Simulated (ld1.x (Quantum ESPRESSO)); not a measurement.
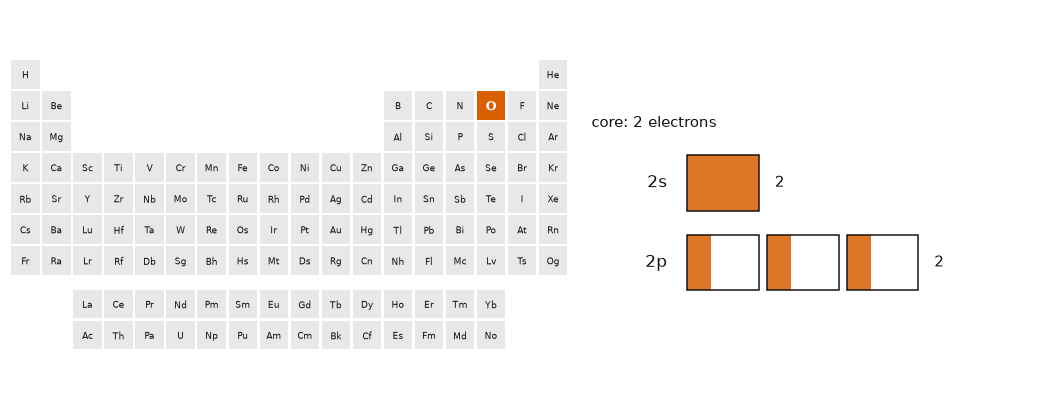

Left, the place of oxygen in the periodic table; right, the valence shells of the reference configuration: a box for each of the 2l + 1 orbitals, shaded by the share of the shell that is filled, with the electron count at the right.

## Run report: O, pseudopotential generation (part 1 of 2)

System: oxygen (O, Z = 8), core [He], reference valence 2s2 2p2 (an ion of charge +2), valence charge 6.
Method: PAW potential, LDA (PZ), scalar-relativistic, made with ld1.x (Quantum ESPRESSO) 7.5.

## Input file
```
 &input
   title='O', zed=8., rel=1, dft='PZ', iswitch=3,
   config='[He] 2s2 2p2 3d-2',
   nld=3, rlderiv=2.25, eminld=-6.0, emaxld=5.0, deld=0.02
 /
 &inputp
   pseudotype=3, lpaw=.true., tm=.true., lloc=-2, rcloc=1.55,
   nlcc=.false.,
   which_augfun='PSQ', rmatch_augfun_nc=.true.,
   file_pseudopw='O.UPF', file_wfcaegen='ae.wfc', file_wfcncgen='nc.wfc', file_beta='beta', file_chi='chi', file_wfcusgen='us.wfc'
 /
6
2S  1  0   2.00   0.00  0.65  0.85  0.0
2S  1  0   0.00   0.60  0.65  0.85  0.0
2P  2  1   2.00   0.00  1.75  2.05  0.0
2P  2  1   0.00  -1.15  1.75  2.05  0.0
3D  3  2  -2.00   0.20  1.45  1.90  0.0
3D  3  2  -2.00   2.05  1.45  1.90  0.0
 &test
   configts(1)='2s2 2p2'
 /
```

## Input of the test run
```
 &input
   title='O', zed=8., rel=1, dft='PZ', iswitch=2,
   config='[He] 2s2 2p2 3d-2'
 /
 &test
   file_pseudo='O.UPF', nconf=10,
   configts(1)='2s2 2p2',
   configts(2)='2s2 2p4',
   configts(3)='2s2 2p3',
   configts(4)='2s2 2p1',
   configts(5)='2s1 2p5',
   configts(6)='2s2 2p3.5',
   configts(7)='2s0 2p6',
   configts(8)='2s2 2p4.3',
   configts(9)='2s2 2p2', lsdts(9)=1,
   configts(10)='2s2 2p4', lsdts(10)=1
 /
```

Command:
```bash
ld1.x < O.in > O.out
```

## The program's output
```
     Program LD1 v.7.5
     --------------------------- All-electron run ----------------------------

     O
     scalar relativistic calculation

     atomic number is  8.00
     dft =PZ   lsd =0 sic =0 latt =0  beta=0.20 tr2=1.0E-14
     Exchange-correlation= PZ
                           (   1   1   0   0   0   0   0)
     mesh =1095 r(mesh) =  99.04343 a.u. xmin = -7.00 dx = 0.01250
     1 Ry =  13.60569312 eV, c = 137.03599908

     n l     nl                  e(Ry)          e(Ha)          e(eV)
     1 0     1S 1( 2.00)       -40.7090       -20.3545      -553.8736
     2 0     2S 1( 2.00)        -4.2642        -2.1321       -58.0170
     2 1     2P 1( 2.00)        -3.1862        -1.5931       -43.3505

     final scf error:  4.6E-15 reached in  32 iterations

     Etot =    -145.353407 Ry,     -72.676704 Ha,   -1977.633852 eV

     Ekin =     144.984012 Ry,      72.492006 Ha,    1972.607976 eV
     Encl =    -330.152413 Ry,    -165.076207 Ha,   -4491.952422 eV
     Eh   =      53.356572 Ry,      26.678286 Ha,     725.953151 eV
     Exc  =     -13.541578 Ry,      -6.770789 Ha,    -184.242558 eV

     normalization and overlap integrals

     s(1S/1S) =  1.000000  <r> =   0.2005  <r2> =    0.0543  r(max) =   0.1298
     s(2S/2S) =  1.000000  <r> =   1.0337  <r2> =    1.2711  r(max) =   0.8357
     s(2P/2P) =  1.000000  <r> =   1.0006  <r2> =    1.2505  r(max) =   0.7375

     ------------------------ End of All-electron run ------------------------

     --------------------- Generating PAW atomic setup --------------------

      Generating local potential from pseudized AE potential:
      Matching radius rcloc =   1.5500
      Enforcing V''(0)=0 (lloc=-2)

      Local pseudo, rcloc= 1.561 Estimated cut-off energy=    12.11 Ry

      Computing core charge for PAW:

       r > 0.36 : true rho core
       r < 0.36 : rho core = a sin(br)/r    a=  10.63  b=   7.22

      Integrated core pseudo-charge :   0.76
      Wfc-us  2S rcutus= 0.857  Estimated cut-off energy=    60.89 Ry
      Wfc-us  2S rcutus= 0.857  Estimated cut-off energy=    71.21 Ry
      Wfc-us  2P rcutus= 2.056  Estimated cut-off energy=    20.05 Ry
      Wfc-us  2P rcutus= 2.056  Estimated cut-off energy=    38.88 Ry
      Wfc-us  3D rcutus= 1.907  Estimated cut-off energy=    30.49 Ry
      Wfc-us  3D rcutus= 1.907  Estimated cut-off energy=    35.73 Ry

     Required augmentation: PSQ   radius:    2.050000

     Q pseudized with Bessel functions
     Expected ecutrho=     545.3682 due to l1=  0   l2=  2

     Estimated PAW energy =  -36.471023 Ryd

     The PAW screened D coefficients
    -0.87352    -0.50283     0.00000     0.00000     0.00000     0.00000
    -0.50283    -0.34051     0.00000     0.00000     0.00000     0.00000
     0.00000     0.00000    -2.69128    -0.80073     0.00000     0.00000
     0.00000     0.00000    -0.80073    -4.09623     0.00000     0.00000
     0.00000     0.00000     0.00000     0.00000    -0.07740    -0.09838
     0.00000     0.00000     0.00000     0.00000    -0.09838    -0.10441

     The PAW descreened D coefficients (US)
    -1.18855    -0.80792     0.00000     0.00000     0.00000     0.00000
    -0.80792    -0.64266     0.00000     0.00000     0.00000     0.00000
     0.00000     0.00000     0.53227    -1.46710     0.00000     0.00000
     0.00000     0.00000    -1.46710    -9.32116     0.00000     0.00000
     0.00000     0.00000     0.00000     0.00000    -0.04367     0.01268
     0.00000     0.00000     0.00000     0.00000     0.01268    -0.03970

     ------------------- End of pseudopotential generation -------------------

     --------------------------- All-electron run ----------------------------

     O
     scalar relativistic calculation

     atomic number is  8.00
     dft = SLA  PZ   NOGX NOGC   lsd =0 sic =0 latt =0  beta=0.20 tr2=1.0E-14
     Exchange-correlation=  SLA  PZ   NOGX NOGC
                           (   1   1   0   0   0   0   0)
     mesh =1095 r(mesh) =  99.04343 a.u. xmin = -7.00 dx = 0.01250
     1 Ry =  13.60569312 eV, c = 137.03599908

     n l     nl                  e(Ry)          e(Ha)          e(eV)
     1 0     1S 1( 2.00)       -40.7090       -20.3545      -553.8736
     2 0     2S 1( 2.00)        -4.2642        -2.1321       -58.0170
     2 1     2P 1( 2.00)        -3.1862        -1.5931       -43.3505

     final scf error:  4.6E-15 reached in  32 iterations

     Etot =    -145.353407 Ry,     -72.676704 Ha,   -1977.633852 eV

     Ekin =     144.984012 Ry,      72.492006 Ha,    1972.607976 eV
     Encl =    -330.152413 Ry,    -165.076207 Ha,   -4491.952422 eV
     Eh   =      53.356572 Ry,      26.678286 Ha,     725.953151 eV
     Exc  =     -13.541578 Ry,      -6.770789 Ha,    -184.242558 eV

     normalization and overlap integrals

     s(1S/1S) =  1.000000  <r> =   0.2005  <r2> =    0.0543  r(max) =   0.1298
     s(2S/2S) =  1.000000  <r> =   1.0337  <r2> =    1.2711  r(max) =   0.8357
     s(2P/2P) =  1.000000  <r> =   1.0006  <r2> =    1.2505  r(max) =   0.7375

     ------------------------ End of All-electron run ------------------------

     Computing logarithmic derivative in   2.25766
     Computing logarithmic derivative in   2.25766
     Computing the partial wave expansion
     R is outside the sphere for l=    0 j= 0.00
     R is outside the sphere for l=    0 j= 0.00
     R is outside the sphere for l=    1 j= 0.00
     R is outside the sphere for l=    1 j= 0.00
     R is outside the sphere for l=    2 j= 0.00
     R is outside the sphere for l=    2 j= 0.00

     ---------------------- Testing the pseudopotential ----------------------

     O
     scalar relativistic calculation

     atomic number is  8.00   valence charge is  6.00
     dft = SLA  PZ   NOGX NOGC   lsd =0 sic =0 latt =0  beta=0.20 tr2=1.0E-14
     mesh =1095 r(mesh) =  99.04343 xmin = -7.00 dx = 0.01250

     n l     nl             e AE (Ry)        e PS (Ry)    De AE-PS (Ry)
     1 0     2S   1( 2.00)       -4.26417       -4.26417       -0.00000
     2 1     2P   1( 2.00)       -3.18620       -3.18620       -0.00000

     eps = 1.6E-15  iter =  3

     Etot =    -145.353407 Ry,     -72.676704 Ha,   -1977.633852 eV
     Etotps =   -36.471024 Ry,     -18.235512 Ha,    -496.213561 eV

     Ekin =      29.556121 Ry,      14.778060 Ha,     402.131511 eV
     Encl =     -66.797179 Ry,     -33.398590 Ha,    -908.821923 eV
     Ehrt =      14.311614 Ry,       7.155807 Ha,     194.719424 eV
     Ecxc =     -13.541579 Ry,      -6.770790 Ha,    -184.242572 eV

     ---------------------- End of pseudopotential test ----------------------
```

## Output of the test run (extracts)
```
     ---------------------- Testing the pseudopotential ----------------------

     O
     scalar relativistic calculation

     atomic number is  8.00   valence charge is  6.00
     dft =SLA  PZ   NOGX NOGC   lsd =0 sic =0 latt =0  beta=0.20 tr2=1.0E-14
     mesh =1095 r(mesh) =  99.04343 xmin = -7.00 dx = 0.01250

     n l     nl             e AE (Ry)        e PS (Ry)    De AE-PS (Ry)
     1 0     2S   1( 2.00)       -4.26417       -4.26417       -0.00000
     2 1     2P   1( 2.00)       -3.18620       -3.18620       -0.00000

     eps = 1.6E-15  iter =  3

     Etot =    -145.353407 Ry,     -72.676704 Ha,   -1977.633852 eV
     Etotps =   -36.471024 Ry,     -18.235512 Ha,    -496.213561 eV

     Ekin =      29.556121 Ry,      14.778060 Ha,     402.131511 eV
     Encl =     -66.797179 Ry,     -33.398590 Ha,    -908.821923 eV
     Ehrt =      14.311614 Ry,       7.155807 Ha,     194.719424 eV
     Ecxc =     -13.541579 Ry,      -6.770790 Ha,    -184.242572 eV

     ---------------------- End of pseudopotential test ----------------------

     ---------------------- Testing the pseudopotential ----------------------

     O
     scalar relativistic calculation

     atomic number is  8.00   valence charge is  6.00
     dft =SLA  PZ   NOGX NOGC   lsd =0 sic =0 latt =0  beta=0.20 tr2=1.0E-14
     mesh =1095 r(mesh) =  99.04343 xmin = -7.00 dx = 0.01250

     n l     nl             e AE (Ry)        e PS (Ry)    De AE-PS (Ry)
     1 0     2S   1( 2.00)       -1.74582       -1.90276        0.15694  !
     2 1     2P   1( 4.00)       -0.67608       -0.67608        0.00000

     eps = 5.2E-20  iter =  6

     Etot =    -149.049789 Ry,     -74.524894 Ha,   -2027.925687 eV
     Etotps =   -14.964805 Ry,      -7.482402 Ha,    -203.606544 eV
     dEtot_ae =      -3.696382 Ry
     dEtot_ps =      21.506219 Ry,   Delta E=     -25.202601 Ry

     Ekin =      -6.509828 Ry,      -3.254914 Ha,     -88.570718 eV
     Encl =       0.000000 Ry,       0.000000 Ha,       0.000000 eV
     Ehrt =       0.000000 Ry,       0.000000 Ha,       0.000000 eV
     Ecxc =      -8.454977 Ry,      -4.227489 Ha,    -115.035826 eV

     ---------------------- End of pseudopotential test ----------------------

     ---------------------- Testing the pseudopotential ----------------------

     O
     scalar relativistic calculation

     atomic number is  8.00   valence charge is  6.00
     dft =SLA  PZ   NOGX NOGC   lsd =0 sic =0 latt =0  beta=0.20 tr2=1.0E-14
     mesh =1095 r(mesh) =  99.04343 xmin = -7.00 dx = 0.01250

     n l     nl             e AE (Ry)        e PS (Ry)    De AE-PS (Ry)
     1 0     2S   1( 2.00)       -2.89559       -3.61524        0.71965  !
     2 1     2P   1( 3.00)       -1.80713       -1.80713        0.00000

     eps = 1.3E-25  iter =  6

     Etot =    -147.830923 Ry,     -73.915462 Ha,   -2011.342178 eV
     Etotps =   -21.106843 Ry,     -10.553422 Ha,    -287.173232 eV
     dEtot_ae =      -2.477516 Ry
     dEtot_ps =      15.364181 Ry,   Delta E=     -17.841697 Ry

     Ekin =     -12.651866 Ry,      -6.325933 Ha,    -172.137406 eV
     Encl =       0.000000 Ry,       0.000000 Ha,       0.000000 eV
     Ehrt =       0.000000 Ry,       0.000000 Ha,       0.000000 eV
     Ecxc =      -8.454977 Ry,      -4.227489 Ha,    -115.035826 eV

     ---------------------- End of pseudopotential test ----------------------

     ---------------------- Testing the pseudopotential ----------------------

     O
     scalar relativistic calculation

     atomic number is  8.00   valence charge is  6.00
     dft =SLA  PZ   NOGX NOGC   lsd =0 sic =0 latt =0  beta=0.20 tr2=1.0E-14
     mesh =1095 r(mesh) =  99.04343 xmin = -7.00 dx = 0.01250

     n l     nl             e AE (Ry)        e PS (Ry)    De AE-PS (Ry)
     1 0     2S   1( 2.00)       -5.81386       -7.51992        1.70606  !
     2 1     2P   1( 1.00)       -4.78017       -4.78017        0.00000

     eps = 7.7E-15  iter =  9

     Etot =    -141.387157 Ry,     -70.693579 Ha,   -1923.670271 eV
     Etotps =   -31.624892 Ry,     -15.812446 Ha,    -430.278579 eV
     dEtot_ae =       3.966250 Ry
     dEtot_ps =       4.846132 Ry,   Delta E=      -0.879882 Ry

     Ekin =      14.042937 Ry,       7.021469 Ha,     191.063897 eV
     Encl =     -38.622688 Ry,     -19.311344 Ha,    -525.488444 eV
     Ehrt =       3.868975 Ry,       1.934488 Ha,      52.640088 eV
     Ecxc =     -10.914117 Ry,      -5.457058 Ha,    -148.494120 eV

     ---------------------- End of pseudopotential test ----------------------

     ---------------------- Testing the pseudopotential ----------------------

     O
     scalar relativistic calculation

     atomic number is  8.00   valence charge is  6.00
     dft =SLA  PZ   NOGX NOGC   lsd =0 sic =0 latt =0  beta=0.20 tr2=1.0E-14
     mesh =1095 r(mesh) =  99.04343 xmin = -7.00 dx = 0.01250

     n l     nl             e AE (Ry)        e PS (Ry)    De AE-PS (Ry)
     1 0     2S   1( 1.00)       -1.77955       -1.43146       -0.34809  !
     2 1     2P   1( 5.00)       -0.70544       -0.70544        0.00000

     eps = 6.9E-24  iter =  4

     Etot =    -147.977870 Ry,     -73.988935 Ha,   -2013.341482 eV
     Etotps =   -13.413652 Ry,      -6.706826 Ha,    -182.502033 eV
     dEtot_ae =      -2.624462 Ry
     dEtot_ps =      23.057372 Ry,   Delta E=     -25.681834 Ry

     Ekin =      -4.958675 Ry,      -2.479337 Ha,     -67.466207 eV
     Encl =       0.000000 Ry,       0.000000 Ha,       0.000000 eV
     Ehrt =       0.000000 Ry,       0.000000 Ha,       0.000000 eV
     Ecxc =      -8.454977 Ry,      -4.227489 Ha,    -115.035826 eV

     ---------------------- End of pseudopotential test ----------------------

     ---------------------- Testing the pseudopotential ----------------------

     O
     scalar relativistic calculation

     atomic number is  8.00   valence charge is  6.00
     dft =SLA  PZ   NOGX NOGC   lsd =0 sic =0 latt =0  beta=0.20 tr2=1.0E-14
     mesh =1095 r(mesh) =  99.04343 xmin = -7.00 dx = 0.01250

     n l     nl             e AE (Ry)        e PS (Ry)    De AE-PS (Ry)
     1 0     2S   1( 2.00)       -2.28990       -2.72573        0.43583  !
     2 1     2P   1( 3.50)       -1.20764       -1.20764        0.00000

     eps = 9.4E-24  iter =  6

     Etot =    -148.581903 Ry,     -74.290952 Ha,   -2021.559778 eV
     Etotps =   -18.133164 Ry,      -9.066582 Ha,    -246.714261 eV
     dEtot_ae =      -3.228496 Ry
     dEtot_ps =      18.337860 Ry,   Delta E=     -21.566356 Ry

     Ekin =      -9.678186 Ry,      -4.839093 Ha,    -131.678435 eV
     Encl =       0.000000 Ry,       0.000000 Ha,       0.000000 eV
     Ehrt =       0.000000 Ry,       0.000000 Ha,       0.000000 eV
     Ecxc =      -8.454977 Ry,      -4.227489 Ha,    -115.035826 eV

     ---------------------- End of pseudopotential test ----------------------
```

(Continued in part 2.) Outcome of the run: generated, but the overlap operator is not positive, so unusable.

The calculation behind this took 1.8 s (wall time) on one thread (processor not recorded).
